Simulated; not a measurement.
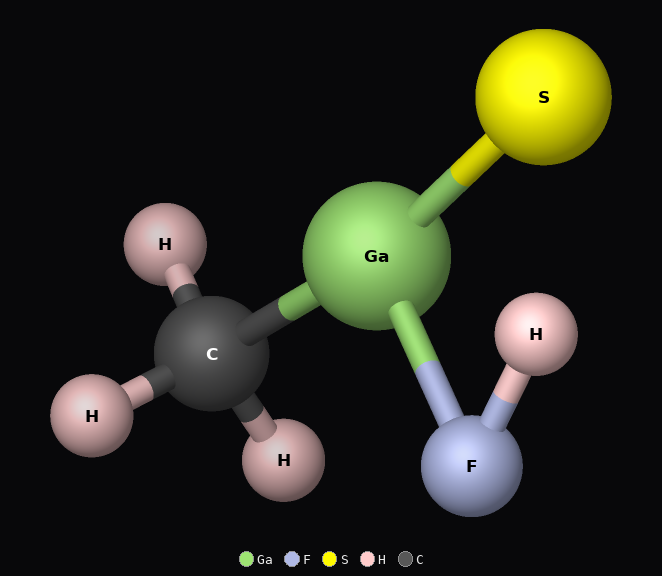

The structure as it stands in the input.

The calculation was set up as follows.

```yaml
crystal:
  periodic: [false, false, false]
  atoms:
    - {symbol: Ga, position_ang: [-0.585277, -0.089214, -0.286534]}
    - {symbol: F, position_ang: [0.699681, -0.754207, -1.746173]}
    - {symbol: S, position_ang: [-2.012301, -0.604444, -1.719282]}
    - {symbol: H, position_ang: [-0.343417, -0.866282, -2.148985]}
    - {symbol: C, position_ang: [0.411122, 0.496243, 1.258389]}
    - {symbol: H, position_ang: [1.039806, -0.323194, 1.609488]}
    - {symbol: H, position_ang: [1.050857, 1.333374, 0.975240]}
    - {symbol: H, position_ang: [-0.260371, 0.807726, 2.057856]}
basis:
  gaussian: {orbitals: def2-TZVP}
hamiltonian: {xc: pbe0, dispersion: d4}
phonons: {temperatures: {t_min: 298.15, t_max: 900, t_step: 200}}
```

Result (its end):

```
mean field -67021.21553613 eV, -2462.9842423414 hartree, gradient 1.6e-6 eV, S^2 0.000000; 0 other end points of the search recorded, 0 dependent functions left out
the calculation of the forces begins
reference -67021.21556291 eV, -2462.9842433253 hartree; 33, 33 occupied and 138, 138 virtual orbitals, 1196 factors
these checks for a lower state are left out or cut short: stability, starts, cluster_reference, orbital_swaps, neighbouring_geometries, increment
1196 factors; their error is unknown
mean field -67021.21553086 eV, -2462.9842421477 hartree, gradient 2.6e-6 eV, S^2 0.000000; 0 other end points of the search recorded, 0 dependent functions left out
the calculation of the forces begins
reference -67021.21555763 eV, -2462.9842431315 hartree; 33, 33 occupied and 138, 138 virtual orbitals, 1196 factors
WARN: phonons: modes at or below zero, which the zero-point energy, F, S and C_V leave out: 1, the lowest at -654.54 cm⁻¹. A minimum has none, and a first-order saddle one
Total energy: -67021.34758748 eV, -2462.9890951389 hartree
Atom 0 at    -0.585277    -0.089214    -0.286534 Å, force     0.004770    -0.000518    -0.002764 eV/Å
Atom 1 at     0.699681    -0.754207    -1.746173 Å, force     0.000788     0.001748     0.003547 eV/Å
Atom 2 at    -2.012301    -0.604444    -1.719282 Å, force    -0.001274    -0.001482    -0.001202 eV/Å
Atom 3 at    -0.343417    -0.866282    -2.148985 Å, force    -0.004946    -0.000100    -0.001676 eV/Å
Atom 4 at     0.411122     0.496243     1.258389 Å, force     0.001178     0.000416     0.001407 eV/Å
Atom 5 at     1.039806    -0.323194     1.609488 Å, force     0.000237     0.000542     0.000556 eV/Å
Atom 6 at     1.050857     1.333374     0.975240 Å, force     0.000920    -0.000775     0.000901 eV/Å
Atom 7 at    -0.260371     0.807726     2.057856 Å, force    -0.001673     0.000170    -0.000769 eV/Å
Dipole moment:     0.358009     0.278054     0.721110 e Å
Vibrations: -654.54 51.23 129.39 136.48 307.67 492.76 630.68 660.09 740.60 785.62 892.24 1234.16 1441.94 1443.09 1576.25 3068.63 3161.11 3172.65 cm⁻¹, zero-point energy 1.235169 eV
```

The PBE0-D4/def2-TZVP vibrational analysis behind this (8 atoms in its input) took 94 s of wall time on 4 threads (processor not recorded). The program was a development build.
